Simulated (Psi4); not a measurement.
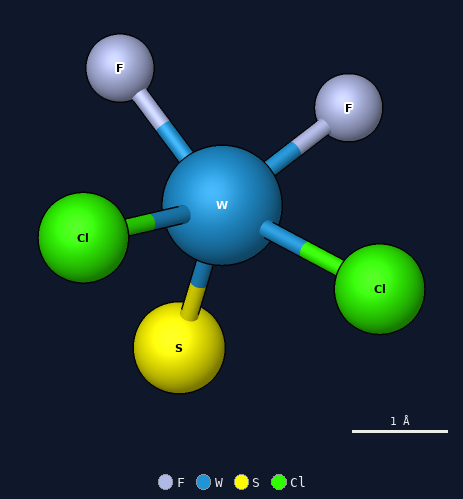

Fig. 1: The structure as given in the input (ball-and-stick view, seen at a tilt). Sticks mark near contacts. Bond lengths as drawn: Cl–W 2.27 Å, F–W 1.86 Å and S–W 2.09 Å.

# Single-point calculation, with input and output: WSCl2F2

WSCl2F2, computed with PBE/def2-TZVPP, RKS, dispersion D4, core potentials def2 (Psi4 1.11).

The geometry was optimised with PBE0/def2-TZVP.

## The input (cl2f2sw.dat)
```
memory 3.3 GB

molecule {
  0 1
  F     -0.33482356    -1.77257822     3.07291956
  W     -0.01661258    -0.05420112     0.03125418
  F      3.36447595    -0.92335798     0.37002349
  S     -1.48009397    -2.46588283    -2.72651953
  Cl     1.40481862     3.35677343    -2.16291438
  Cl    -3.38958285     2.26433220     1.33984039
  units au
  symmetry c1
}

set basis def2-TZVPP
set scf_type df
set dft_radial_points 99
set dft_spherical_points 590

e_tot, wfn = energy('pbe-d4', return_wfn=True)
print_variables()
```

Machine: 2 threads of Intel Xeon @ 2.50GHz (Skylake/Cascade Lake), 189 GiB of memory available, shared host.

Run as:
```bash
psi4 -i cl2f2sw.dat -o cl2f2sw.out -n 2
```

## What the program printed
```
Psi4 1.11 release

   => Loading Basis Set <=

    Name: DEF2-TZVPP
    Role: ORBITAL
    Keyword: BASIS

    !!!  WARNING: ECP capability is in beta. Please check occupations closely.  !!!

   => PBE-D4(BJ,EEQ)ATM: Empirical Dispersion <=

        a1 =       0.385750
        a2 =       4.806885
       alp =      16.000000
        s6 =       1.000000
        s8 =       0.959481
        s9 =       1.000000
        ga =       3.000000
        gc =       2.000000
        wf =       6.000000

         ---------------------------------------------------------
                                   SCF
                              RKS Reference
                        2 Threads,   3147 MiB Core
         ---------------------------------------------------------

  ==> Geometry <==

    Molecular point group: c1
    Full point group: C1

    Geometry (in Bohr), charge = 0, multiplicity = 1:

       Center              X                  Y                   Z               Mass
    ------------   -----------------  -----------------  -----------------  -----------------
         F           -0.142689868236    -1.947146978238     3.211235862792    18.998403162730
         W            0.175521111764    -0.228769878238     0.169570482792   183.950930920000
         F            3.556609641764    -1.097926738238     0.508339792792    18.998403162730
         S           -1.287960278236    -2.640451588238    -2.588203227208    31.972071174400
         CL           1.596952311764     3.182204671762    -2.024598077208    34.968852682000
         CL          -3.197449158236     2.089763441762     1.478156692792    34.968852682000

  Running in c1 symmetry.

  Rotational constants: A =      0.04372  B =      0.04362  C =      0.03575 [cm^-1]
  Rotational constants: A =   1310.74775  B =   1307.54602  C =   1071.88610 [MHz]
  Nuclear repulsion =  534.261299107489094

  Charge       = 0
  Multiplicity = 1
  Electrons    = 82
  Nalpha       = 41
  Nbeta        = 41

  ==> Algorithm <==

  SCF Algorithm Type is DF.
  DIIS enabled.
  MOM disabled.
  Fractional occupation disabled.
  Guess Type is SAD.
  Energy threshold   = 1.00e-06
  Density threshold  = 1.00e-06
  Integral threshold = 1.00e-12

  ==> Primary Basis <==

  Basis Set: DEF2-TZVPP
    Blend: DEF2-TZVPP
    Number of shells: 80
    Number of basis functions: 244
    Number of Cartesian functions: 287
    Spherical Harmonics?: true
    Max angular momentum: 4

  Core potential: DEF2-TZVPP
    Number of shells: 4
    Number of ECP primitives: 10
    Number of ECP core electrons: 60
    Max angular momentum: 3

  ==> DFT Potential <==

   => LibXC <=

    Version 7.1.2

   => Composite Functional: PBE-D4BJEEQATM <=

    PBE GGA Exchange-Correlation Functional

    Deriv               =              1
    GGA                 =           TRUE
    Meta                =          FALSE

    Exchange Hybrid     =          FALSE
    MP2 Hybrid          =          FALSE

   => Exchange Functionals <=

    1.0000     XC_GGA_X_PBE

   => Correlation Functionals <=

    1.0000     XC_GGA_C_PBE

   => LibXC Density Thresholds  <==

    XC_GGA_C_PBE:  1.00E-12
    XC_GGA_X_PBE:  1.00E-15

   => Molecular Quadrature <=

    Radial Scheme          =       TREUTLER
    Pruning Scheme         =           NONE
    Nuclear Scheme         =       TREUTLER

    Blocking Scheme        =         OCTREE
    BS radius alpha        =              1
    Pruning alpha          =              1
    Radial Points          =             99
    Spherical Points       =            590
    Total Points           =         333358
    Total Blocks           =           2540
    Max Points             =            256
    Max Functions          =            211
    Weights Tolerance      =       1.00E-15

   => Loading Basis Set <=

    Name: (DEF2-TZVPP AUX)
    Role: JKFIT
    Keyword: DF_BASIS_SCF

  ==> Integral Setup <==

  DFHelper Memory: AOs need 0.327 GiB; user supplied 0.884 GiB.
  SCF_SUBTYPE=INCORE selected. In-core MEM_DF algorithm will be used.
  Using in-core AOs.

  ==> MemDFJK: Density-Fitted J/K Matrices <==

    J tasked:                   Yes
    K tasked:                    No
    wK tasked:                   No
    Memory [MiB]:               904
    Algorithm:                 Core
    Schwarz Cutoff:           1E-12
    Mask sparsity (%):      10.1552
    Fitting Condition:        1E-10

   => Auxiliary Basis Set <=

  Basis Set: (DEF2-TZVPP AUX)
    Blend: DEF2-UNIVERSAL-JKFIT
    Number of shells: 209
    Number of basis functions: 765
    Number of Cartesian functions: 992
    Spherical Harmonics?: true
    Max angular momentum: 6

  Cached 100.0% of DFT collocation blocks in 1.421 [GiB].

  Minimum eigenvalue in the overlap matrix is 1.3191135712E-03.
  Reciprocal condition number of the overlap matrix is 2.6502943383E-04.
    Using symmetric orthogonalization.

  ==> Pre-Iterations <==

  SCF Guess: Superposition of Atomic Densities via on-the-fly atomic UHF (no occupation information).

   -------------------------
    Irrep   Nso     Nmo
   -------------------------
     A        244     244
   -------------------------
    Total     244     244
   -------------------------

  ==> Iterations <==

                           Total Energy        Delta E     RMS |[F,P]|

   @DF-RKS iter SAD: -1584.35624817344979   -1.58436e+03   0.00000e+00
   @DF-RKS iter   1: -1584.48274901760692   -1.26501e-01   5.30255e-03 DIIS/ADIIS
   @DF-RKS iter   2: -1575.18386585066014    9.29888e+00   1.87888e-02 DIIS/ADIIS
   @DF-RKS iter   3: -1584.96135080234399   -9.77748e+00   2.71590e-03 DIIS/ADIIS
   @DF-RKS iter   4: -1584.58264977458361    3.78701e-01   4.20417e-03 DIIS/ADIIS
   @DF-RKS iter   5: -1585.09115440243500   -5.08505e-01   8.43495e-04 DIIS/ADIIS
   @DF-RKS iter   6: -1585.09903142941130   -7.87703e-03   5.51250e-04 DIIS/ADIIS
   @DF-RKS iter   7: -1585.10613227896283   -7.10085e-03   2.33611e-04 DIIS/ADIIS
   @DF-RKS iter   8: -1585.10752576563573   -1.39349e-03   5.06511e-05 DIIS
   @DF-RKS iter   9: -1585.10759413502683   -6.83694e-05   1.44289e-05 DIIS
   @DF-RKS iter  10: -1585.10759686557253   -2.73055e-06   7.82742e-06 DIIS
   @DF-RKS iter  11: -1585.10759910305842   -2.23749e-06   1.82874e-06 DIIS
   @DF-RKS iter  12: -1585.10759918732288   -8.42645e-08   6.28726e-07 DIIS
  Energy and wave function converged.

  ==> Post-Iterations <==

   Electrons on quadrature grid:
      Ntotal   =   81.9999965944 ; deviation = -3.406e-06

    Orbital Energies [Eh]
    ---------------------

    Doubly Occupied:

       1A   -100.681037     2A   -100.680825     3A    -88.085994
       4A    -24.280246     5A    -24.280237     6A     -9.196368
       7A     -9.196165     8A     -7.714068     9A     -7.015128
      10A     -7.014926    11A     -7.011725    12A     -7.011550
      13A     -7.011520    14A     -7.011343    15A     -5.731275
      16A     -5.731267    17A     -5.731194    18A     -2.973932
      19A     -1.665716    20A     -1.664122    21A     -1.654521
      22A     -1.089167    23A     -1.084564    24A     -0.770434
      25A     -0.761064    26A     -0.662997    27A     -0.464511
      28A     -0.454691    29A     -0.446636    30A     -0.428190
      31A     -0.421600    32A     -0.382546    33A     -0.379913
      34A     -0.353740    35A     -0.353260    36A     -0.339156
      37A     -0.332932    38A     -0.330522    39A     -0.296809
      40A     -0.289436    41A     -0.285407

    Virtual:

      42A     -0.178691    43A     -0.147884    44A     -0.147152
      45A     -0.106610    46A     -0.041903    47A     -0.008398
      48A      0.073406    49A      0.084967    50A      0.085768
      51A      0.120035    52A      0.147973    53A      0.154747
      54A      0.157727    55A      0.206316    56A      0.210757
      57A      0.217095    58A      0.222206    59A      0.237390
      60A      0.254486    61A      0.255409    62A      0.266435
      63A      0.275543    64A      0.286246    65A      0.288870
      66A      0.310913    67A      0.315538    68A      0.320127
      69A      0.337374    70A      0.350652    71A      0.370381
      72A      0.383940    73A      0.389505    74A      0.422271
      75A      0.453179    76A      0.464169    77A      0.475329
      78A      0.535324    79A      0.549507    80A      0.566680
      81A      0.587345    82A      0.617674    83A      0.621657
      84A      0.639323    85A      0.650937    86A      0.683455
      87A      0.697950    88A      0.706971    89A      0.720718
      90A      0.726413    91A      0.775305    92A      0.809405
      93A      0.819007    94A      0.857606    95A      0.903807
      96A      0.914824    97A      0.944140    98A      0.968472
      99A      0.998390   100A      1.000758   101A      1.020417
     102A      1.029925   103A      1.190759   104A      1.194393
     105A      1.282207   106A      1.387311   107A      1.394664
     108A      1.399609   109A      1.405257   110A      1.416456
     111A      1.444114   112A      1.456596   113A      1.484683
     114A      1.523943   115A      1.528785   116A      1.579202
     117A      1.591003   118A      1.607722   119A      1.627194
     120A      1.646536   121A      1.653008   122A      1.673847
     123A      1.690022   124A      1.692287   125A      1.695325
     126A      1.727270   127A      1.730187   128A      1.741554
     129A      1.749270   130A      1.763083   131A      1.784197
     132A      1.801553   133A      1.813332   134A      1.859329
     135A      1.861622   136A      1.868752   137A      1.903274
     138A      1.917249   139A      1.964333   140A      1.968148
     141A      1.970268   142A      1.974359   143A      1.982159
     144A      1.990978   145A      2.001144   146A      2.013654
     147A      2.030378   148A      2.038313   149A      2.098709
     150A      2.104608   151A      2.113465   152A      2.128153
     153A      2.141054   154A      2.149280   155A      2.171463
     156A      2.187376   157A      2.206084   158A      2.284280
     159A      2.285581   160A      2.294528   161A      2.305232
     162A      2.393785   163A      2.396043   164A      2.447212
     165A      2.448516   166A      2.541563   167A      2.543978
     168A      2.640246   169A      2.674369   170A      2.679942
     171A      2.712134   172A      2.770238   173A      2.780012
     174A      2.821327   175A      2.853512   176A      2.872791
     177A      3.145647   178A      3.230011   179A      3.272111
     180A      3.308220   181A      3.340337   182A      3.368753
     183A      3.728671   184A      3.747371   185A      4.177137
     186A      4.426921   187A      6.526605   188A      6.545708
     189A      6.615852   190A      6.616534   191A      6.684421
     192A      6.694862   193A      6.699516   194A      6.701514
     195A      6.703008   196A      6.704625   197A      6.712877
     198A      6.727794   199A      6.752382   200A      6.770103
     201A      6.788609   202A      6.796453   203A      6.822025
     204A      6.837863   205A      6.855935   206A      7.868513
     207A      7.874246   208A      7.884283   209A      7.885655
     210A      7.974536   211A      7.983768   212A      7.988579
     213A      7.991408   214A      8.027978   215A      8.041696
     216A      8.092437   217A      8.133471   218A      8.134257
     219A      8.166004   220A      8.395576   221A      8.430159
     222A      8.446453   223A      8.538135   224A      8.641477
     225A      8.657039   226A      8.692848   227A      8.695856
     228A      8.968172   229A     10.529019   230A     10.535402
     231A     10.541001   232A     10.552365   233A     10.865312
     234A     10.947966   235A     18.780614   236A     24.789385
     237A     24.855839   238A     45.507951   239A     45.609212
     240A     46.072989   241A     56.401750   242A     56.547760
     243A     70.252926   244A    583.423155

    Final Occupation by Irrep:
              A
    DOCC [    41 ]
    NA   [    41 ]
    NB   [    41 ]

  @DF-RKS Final Energy: -1585.10759918732288

   => Energetics <=

    Nuclear Repulsion Energy =            534.2612991074890942
    One-Electron Energy =               -3278.2874972959170918
    Two-Electron Energy =                1268.9890531574719716
    DFT Exchange-Correlation Energy =    -110.0604757868289312
    Empirical Dispersion Energy =          -0.0099783695382201
    VV10 Nonlocal Energy =                  0.0000000000000000
    Total Energy =                      -1585.1075991873228759

Computation Completed

Properties will be evaluated at   0.000000,   0.000000,   0.000000 [a0]

Properties computed using the SCF density matrix

 Multipole Moments:

 ------------------------------------------------------------------------------------
     Multipole            Electronic (a.u.)      Nuclear  (a.u.)        Total (a.u.)
 ------------------------------------------------------------------------------------

 L = 1.  Multiply by 2.5417464519 to convert [e a0] to [Debye]
 Dipole X            :         14.4280087          -14.6332373           -0.2052287
 Dipole Y            :        -16.7582738           16.7677908            0.0095170
 Dipole Z            :         14.5750591          -14.8505875           -0.2755284
 Magnitude           :                                                    0.3436936

 ------------------------------------------------------------------------------------

	total time  =         43 seconds =       0.72 minutes

  Variable Map:
  ----------------------------------------------------------------------------
  "CURRENT ENERGY"                                 =>   -1585.107599187323
  "CURRENT REFERENCE ENERGY"                       =>   -1585.107599187323
  "DD SOLVATION ENERGY"                            =>       0.000000000000
  "DFT FUNCTIONAL TOTAL ENERGY"                    =>   -1585.097620817785
  "DFT TOTAL ENERGY"                               =>   -1585.107599187323
  "DFT VV10 ENERGY"                                =>       0.000000000000
  "DFT XC ENERGY"                                  =>    -110.060475786829
  "DISPERSION CORRECTION ENERGY"                   =>      -0.009978369538
  "GRID ELECTRONS ALPHA"                           =>      40.999998297223
  "GRID ELECTRONS BETA"                            =>      40.999998297223
  "GRID ELECTRONS TOTAL"                           =>      81.999996594447
  "NUCLEAR REPULSION ENERGY"                       =>     534.261299107489
  "ONE-ELECTRON ENERGY"                            =>   -3278.287497295917
  "PBE-D4(BJ,EEQ)ATM DISPERSION CORRECTION ENERGY" =>      -0.009978369538
  "PCM POLARIZATION ENERGY"                        =>       0.000000000000
  "PE ENERGY"                                      =>       0.000000000000
  "SCF ITERATION ENERGY"                           =>   -1585.107599187323
  "SCF ITERATIONS"                                 =>      12.000000000000
  "SCF TOTAL ENERGY"                               =>   -1585.107599187323
  "TWO-ELECTRON ENERGY"                            =>    1268.989053157472
  "XC GRID RADIAL POINTS"                          =>      99.000000000000
  "XC GRID SPHERICAL POINTS"                       =>     590.000000000000
  "XC GRID TOTAL POINTS"                           =>  333358.000000000000

  Array Variable Map:
  ----------------------------------------------------------------------------
  "CURRENT DIPOLE"                                 =>      -0.205228664025 ... -0.275528398743 1 by 3
  "SCF DIPOLE"                                     =>      -0.205228664025 ... -0.275528398743 1 by 3
  "SCF TOTAL ENERGIES"                             =>   -1584.356248173450 ... -1585.107599187323 1 by 13

    Psi4 run time: 0:00:43.66
```

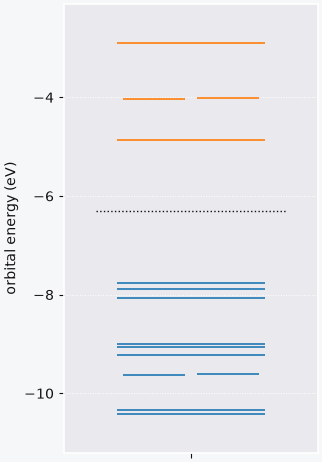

Fig. 2: Orbital energies near the frontier; the dotted line parts filled from empty levels, and levels within 0.02 eV of each other stand side by side. Highest filled −7.77 eV, lowest empty −4.86 eV, 2.91 eV apart.

## Results in brief

| quantity | value |
| --- | --- |
| outcome | converged |
| total energy | −1585.107599 hartree |
| dispersion energy | −0.009978 hartree |
| basis functions | 244 |
| HOMO | −7.77 eV |
| LUMO | −4.86 eV |
| dipole moment | 0.87 D |
| wall time | 47 s (CPU time 1.8 min) |
| peak memory | 2.1 GiB |
